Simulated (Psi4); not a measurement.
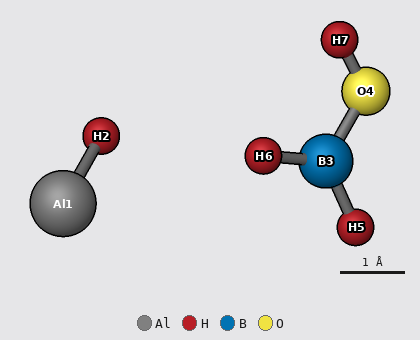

The input geometry (ball-and-stick view, seen at a tilt; atoms are numbered from 1 in the order of the input). Sticks mark near contacts. Bond lengths as drawn: Al–H 1.61 Å, B–H 1.20 Å, B–O 1.35 Å and H–O 0.96 Å.

Interaction calculation of AlBH$_{4}$O (part 1 of 2)

The run: interaction calculation of AlBH$_{4}$O, SMILES [AlH].BO. Method and program: SAPT2/aug-cc-pVDZ, RHF (Psi4 1.11).

## Input (calc.py)
```python
import psi4

psi4.set_memory('1600 MB')
psi4.set_num_threads(1)
psi4.set_output_file('psi4.out', False)

m = psi4.geometry("""
0 1
Al     0.000000     0.000000    -0.806740
H      0.000000     0.000000     0.806740
--
0 1
B      4.382980    -1.657730    -0.174980
O      4.598020    -2.108320     1.076860
H      4.938460    -0.645220    -0.486760
H      3.663800    -2.258500    -0.927300
H      4.129790    -2.923040     1.276640
symmetry c1
no_reorient
no_com
""")

psi4.set_options({
    'basis': 'aug-cc-pVDZ',
    'scf_type': 'df',
    'freeze_core': 'true',
})

energy_value = psi4.energy('sapt2', molecule=m)
print(f'total energy {energy_value:.8f} hartree = {energy_value * 27.211386:.5f} eV')
```

Run as:
```bash
python calc.py
```

## Log
```
Psi4 1.11 release

   => Loading Basis Set <=

    Name: AUG-CC-PVDZ
    Role: ORBITAL
    Keyword: BASIS

   => Loading Basis Set <=

    Name: AUG-CC-PVDZ
    Role: ORBITAL
    Keyword: BASIS

  //>>>>>>>>>>>>>>>>>>>>>>>>>>>>>>>>>>>//
  //              Dimer HF             //
  //<<<<<<<<<<<<<<<<<<<<<<<<<<<<<<<<<<<//

   => Loading Basis Set <=

    Name: AUG-CC-PVDZ
    Role: ORBITAL
    Keyword: BASIS

         ---------------------------------------------------------
                                   SCF
                              RHF Reference
                        1 Threads,   1525 MiB Core
         ---------------------------------------------------------

  ==> Geometry <==

    Molecular point group: c1
    Full point group: C1

    Geometry (in Angstrom), charge = 0, multiplicity = 1:

       Center              X                  Y                   Z               Mass
    ------------   -----------------  -----------------  -----------------  -----------------
         AL           0.000000000000     0.000000000000    -0.806740000000    26.981538530000
         H            0.000000000000     0.000000000000     0.806740000000     1.007825032230
         B            4.382980000000    -1.657730000000    -0.174980000000    11.009305360000
         O            4.598020000000    -2.108320000000     1.076860000000    15.994914619570
         H            4.938460000000    -0.645220000000    -0.486760000000     1.007825032230
         H            3.663800000000    -2.258500000000    -0.927300000000     1.007825032230
         H            4.129790000000    -2.923040000000     1.276640000000     1.007825032230

  Running in c1 symmetry.

  Rotational constants: A =      0.48122  B =      0.02313  C =      0.02228 [cm^-1]
  Rotational constants: A =  14426.59561  B =    693.40244  C =    667.80290 [MHz]
  Nuclear repulsion =   58.081557909406300

  Charge       = 0
  Multiplicity = 1
  Electrons    = 30
  Nalpha       = 15
  Nbeta        = 15

  ==> Algorithm <==

  SCF Algorithm Type is DF.
  DIIS enabled.
  MOM disabled.
  Fractional occupation disabled.
  Guess Type is SAD.
  Energy threshold   = 1.00e-08
  Density threshold  = 1.00e-08
  Integral threshold = 1.00e-12

  ==> Primary Basis <==

  Basis Set: AUG-CC-PVDZ
    Blend: AUG-CC-PVDZ
    Number of shells: 49
    Number of basis functions: 109
    Number of Cartesian functions: 115
    Spherical Harmonics?: true
    Max angular momentum: 2

   => Loading Basis Set <=

    Name: (AUG-CC-PVDZ AUX)
    Role: JKFIT
    Keyword: DF_BASIS_SCF

  ==> Integral Setup <==

  DFHelper Memory: AOs need 0.041 GiB; user supplied 1.118 GiB.
  SCF_SUBTYPE=INCORE selected. In-core MEM_DF algorithm will be used.
  Using in-core AOs.

  ==> MemDFJK: Density-Fitted J/K Matrices <==

    J tasked:                   Yes
    K tasked:                   Yes
    wK tasked:                   No
    Memory [MiB]:              1144
    Algorithm:                 Core
    Schwarz Cutoff:           1E-12
    Mask sparsity (%):       0.8753
    Fitting Condition:        1E-10

   => Auxiliary Basis Set <=

  Basis Set: (AUG-CC-PVDZ AUX)
    Blend: AUG-CC-PVDZ-JKFIT
    Number of shells: 144
    Number of basis functions: 428
    Number of Cartesian functions: 492
    Spherical Harmonics?: true
    Max angular momentum: 3

  Minimum eigenvalue in the overlap matrix is 2.0556870210E-04.
  Reciprocal condition number of the overlap matrix is 2.4675532676E-05.
    Using symmetric orthogonalization.

  ==> Pre-Iterations <==

  SCF Guess: Superposition of Atomic Densities via on-the-fly atomic UHF (no occupation information).

   -------------------------
    Irrep   Nso     Nmo
   -------------------------
     A        109     109
   -------------------------
    Total     109     109
   -------------------------

  ==> Iterations <==

                           Total Energy        Delta E     RMS |[F,P]|

   @DF-RHF iter SAD:  -342.36990785757155   -3.42370e+02   0.00000e+00
   @DF-RHF iter   1:  -343.71623944326137   -1.34633e+00   3.81046e-03 DIIS/ADIIS
   @DF-RHF iter   2:  -343.76764082310530   -5.14014e-02   2.43000e-03 DIIS/ADIIS
   @DF-RHF iter   3:  -343.79286771037789   -2.52269e-02   2.72882e-04 DIIS/ADIIS
   @DF-RHF iter   4:  -343.79356802448973   -7.00314e-04   5.34058e-05 DIIS
   @DF-RHF iter   5:  -343.79360769425932   -3.96698e-05   1.46801e-05 DIIS
   @DF-RHF iter   6:  -343.79361290931575   -5.21506e-06   4.21046e-06 DIIS
   @DF-RHF iter   7:  -343.79361355475959   -6.45444e-07   1.34218e-06 DIIS
   @DF-RHF iter   8:  -343.79361364491604   -9.01564e-08   4.63241e-07 DIIS
   @DF-RHF iter   9:  -343.79361365815481   -1.32388e-08   1.27135e-07 DIIS
   @DF-RHF iter  10:  -343.79361365908636   -9.31550e-10   2.99976e-08 DIIS
   @DF-RHF iter  11:  -343.79361365911819   -3.18323e-11   7.04657e-09 DIIS
  Energy and wave function converged.

  ==> Post-Iterations <==

    Orbital Energies [Eh]
    ---------------------

    Doubly Occupied:

       1A    -58.493060     2A    -20.595450     3A     -7.636212
       4A     -4.903108     5A     -3.212686     6A     -3.212647
       7A     -3.210682     8A     -1.385611     9A     -0.778349
      10A     -0.656081    11A     -0.581437    12A     -0.548363
      13A     -0.504584    14A     -0.466825    15A     -0.287678

    Virtual:

      16A      0.012651    17A      0.015851    18A      0.032844
      19A      0.038836    20A      0.047558    21A      0.051584
      22A      0.062973    23A      0.069876    24A      0.075239
      25A      0.084126    26A      0.098523    27A      0.112131
      28A      0.120578    29A      0.130694    30A      0.135502
      31A      0.152483    32A      0.157629    33A      0.162251
      34A      0.176661    35A      0.188263    36A      0.200836
      37A      0.239864    38A      0.249337    39A      0.251968
      40A      0.265382    41A      0.283786    42A      0.307057
      43A      0.327238    44A      0.329733    45A      0.343881
      46A      0.374751    47A      0.378180    48A      0.403957
      49A      0.405760    50A      0.419467    51A      0.435101
      52A      0.436298    53A      0.448311    54A      0.462546
      55A      0.469530    56A      0.485069    57A      0.496968
      58A      0.526929    59A      0.529374    60A      0.547542
      61A      0.554929    62A      0.566546    63A      0.574272
      64A      0.587287    65A      0.589307    66A      0.618418
      67A      0.634672    68A      0.647021    69A      0.670701
      70A      0.708165    71A      0.794395    72A      0.864656
      73A      0.874598    74A      0.972816    75A      1.012513
      76A      1.031202    77A      1.101570    78A      1.134111
      79A      1.146972    80A      1.203952    81A      1.242680
      82A      1.300093    83A      1.397813    84A      1.398968
      85A      1.433671    86A      1.608563    87A      1.633226
      88A      1.674953    89A      1.754323    90A      1.830731
      91A      1.928152    92A      1.943782    93A      2.055568
      94A      2.083244    95A      2.092472    96A      2.217024
      97A      2.235447    98A      2.388739    99A      2.456221
     100A      2.542060   101A      2.634786   102A      2.908310
     103A      2.935677   104A      3.206674   105A      3.640775
     106A      3.669620   107A      3.679016   108A      3.804853
     109A      4.203123

    Final Occupation by Irrep:
              A
    DOCC [    15 ]
    NA   [    15 ]
    NB   [    15 ]

  @DF-RHF Final Energy:  -343.79361365911819

   => Energetics <=

    Nuclear Repulsion Energy =             58.0815579094062997
    One-Electron Energy =                -590.8047965159611294
    Two-Electron Energy =                 188.9296249474366221
    Total Energy =                       -343.7936136591181366

Computation Completed

Properties will be evaluated at   0.000000,   0.000000,   0.000000 [a0]

Properties computed using the SCF density matrix

 Multipole Moments:

 ------------------------------------------------------------------------------------
     Multipole            Electronic (a.u.)      Nuclear  (a.u.)        Total (a.u.)
 ------------------------------------------------------------------------------------

 L = 1.  Multiply by 2.5417464519 to convert [e a0] to [Debye]
 Dipole X            :       -135.3140768          134.9852347           -0.3288420
 Dipole Y            :         58.0488515          -58.5474381           -0.4985867
 Dipole Z            :          4.0070656           -3.9274556            0.0796100
 Magnitude           :                                                    0.6025475

 ------------------------------------------------------------------------------------

	total time  =          2 seconds =       0.03 minutes

  //>>>>>>>>>>>>>>>>>>>>>>>>>>>>>>>>>>>//
  //            Monomer A HF           //
  //<<<<<<<<<<<<<<<<<<<<<<<<<<<<<<<<<<<//

  ==> Geometry <==

    Molecular point group: c1
    Full point group: C1

    Geometry (in Angstrom), charge = 0, multiplicity = 1:

       Center              X                  Y                   Z               Mass
    ------------   -----------------  -----------------  -----------------  -----------------
         AL           0.000000000000     0.000000000000    -0.806740000000    26.981538530000
         H            0.000000000000     0.000000000000     0.806740000000     1.007825032230
      Gh(B)           4.382980000000    -1.657730000000    -0.174980000000    11.009305360000
      Gh(O)           4.598020000000    -2.108320000000     1.076860000000    15.994914619570
      Gh(H)           4.938460000000    -0.645220000000    -0.486760000000     1.007825032230
      Gh(H)           3.663800000000    -2.258500000000    -0.927300000000     1.007825032230
      Gh(H)           4.129790000000    -2.923040000000     1.276640000000     1.007825032230

  Running in c1 symmetry.

  Rotational constants: A =      0.48122  B =      0.02313  C =      0.02228 [cm^-1]
  Rotational constants: A =  14426.59561  B =    693.40244  C =    667.80290 [MHz]
  Nuclear repulsion =    4.263643639034881

  Charge       = 0
  Multiplicity = 1
  Electrons    = 14
  Nalpha       = 7
  Nbeta        = 7

  ==> Iterations <==

                           Total Energy        Delta E     RMS |[F,P]|

   @DF-RHF iter SAD:  -241.91107368287007   -2.41911e+02   0.00000e+00
   @DF-RHF iter   1:  -242.45058394367507   -5.39510e-01   4.96319e-04 DIIS/ADIIS
   @DF-RHF iter   2:  -242.45372837544463   -3.14443e-03   1.04049e-04 DIIS/ADIIS
   @DF-RHF iter   3:  -242.45397585373357   -2.47478e-04   2.06681e-05 DIIS
   @DF-RHF iter   4:  -242.45399007088145   -1.42171e-05   3.14841e-06 DIIS
   @DF-RHF iter   5:  -242.45399050317684   -4.32295e-07   5.14318e-07 DIIS
   @DF-RHF iter   6:  -242.45399051463755   -1.14607e-08   5.69308e-08 DIIS
   @DF-RHF iter   7:  -242.45399051475013   -1.12578e-10   9.28406e-09 DIIS
  Energy and wave function converged.

  ==> Post-Iterations <==

    Final Occupation by Irrep:
              A
    DOCC [     7 ]
    NA   [     7 ]
    NB   [     7 ]

  @DF-RHF Final Energy:  -242.45399051475013

   => Energetics <=

    Nuclear Repulsion Energy =              4.2636436390348811
    One-Electron Energy =                -345.7981526170692632
    Two-Electron Energy =                  99.0805184632842781
    Total Energy =                       -242.4539905147501315

Computation Completed

Properties will be evaluated at   0.000000,   0.000000,   0.000000 [a0]

Properties computed using the SCF density matrix
```

Run time: the Psi4 run behind this (7 atoms in its input) took 8.4 s (wall time) on one thread of AMD EPYC 7B13 (Zen 3). The host was shared with other jobs.
